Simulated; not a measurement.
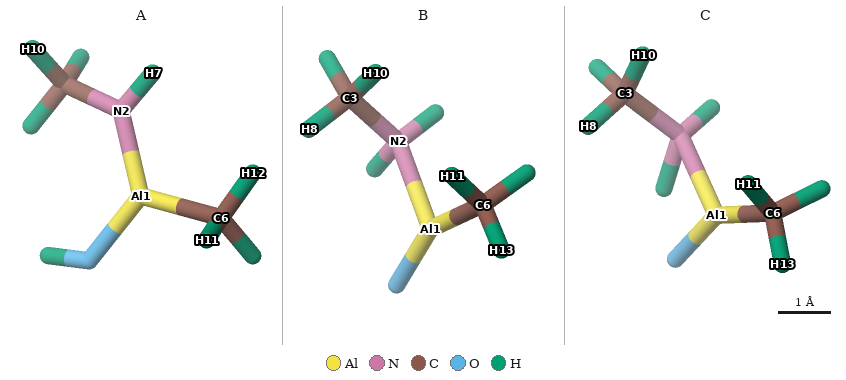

Three geometries of C$_{2}$H$_{8}$AlNO: a saddle point and the two minima that it joins, in shuffled order. The picture is a stick view, seen from a free direction. Sticks join atoms that are closer than about 1.2 times the sum of their covalent radii (a little more with hydrogen).

Stationary points at PBE0-D4/def2-TZVP, single-point energies with CCSD(T)/CBS, B3LYP-D4, CAM-B3LYP-D4 (def2-TZVPP where no basis is named). The energies are electronic, without zero-point or thermal terms, and both ends are the minima reached downhill from the saddle, with any fragments still in contact. CCSD(T)/CBS stands for a frozen-core estimate: MP2 correlation extrapolated from def2-TZVPP and def2-QZVPP, CCSD(T) minus MP2 from the smaller set.

Question: Which frame is the transition state, what reaction does it lead through, and what barrier is to be expected?

Answer: Frame C is the saddle point. From A over the saddle to B, a bond forms: H–N (3.23 → 1.20 → 1.02 Å). A bond breaks: H–O (0.95 → 1.43 → 2.41 Å). Bonds that stay but change much: Al–N (1.77 → 1.95 → 2.04 Å). The saddle has one imaginary mode, 1075i cm⁻¹. With CCSD(T)/CBS the barrier is 2.20 eV from A and 0.30 eV from B, and B lies 1.90 eV above A.

```tsv
level	barrier from A (eV)	barrier from B (eV)	B less A (eV)
CCSD(T)/CBS	2.20	0.30	1.90
B3LYP-D4	2.13	0.27	1.86
CAM-B3LYP-D4	2.20	0.25	1.95
```

Against CCSD(T)/CBS, CAM-B3LYP-D4 comes closest on the barrier from A (0.00 eV) and B3LYP-D4 misses most (−0.07 eV).

Wall time of the runs with 13 atoms in the input, where recorded: B3LYP-D4/def2-TZVPP (3 runs), 1.7 to 1.9 s each; CAM-B3LYP-D4/def2-TZVPP (3 runs), 1.9 to 2.2 s each; PBE0-D4/def2-TZVP vibrational analysis (3 runs), 98 s to 1.8 min each. They ran on 8 threads of virtual AMD Turin. Launch command: `dft run in.yaml --threads 8 --pin off --events-out ev --progress --plain --max-ram 19148MiB`. Each time covers all that its run computed. The hosts were shared, so the times are rough. The program was a development build.
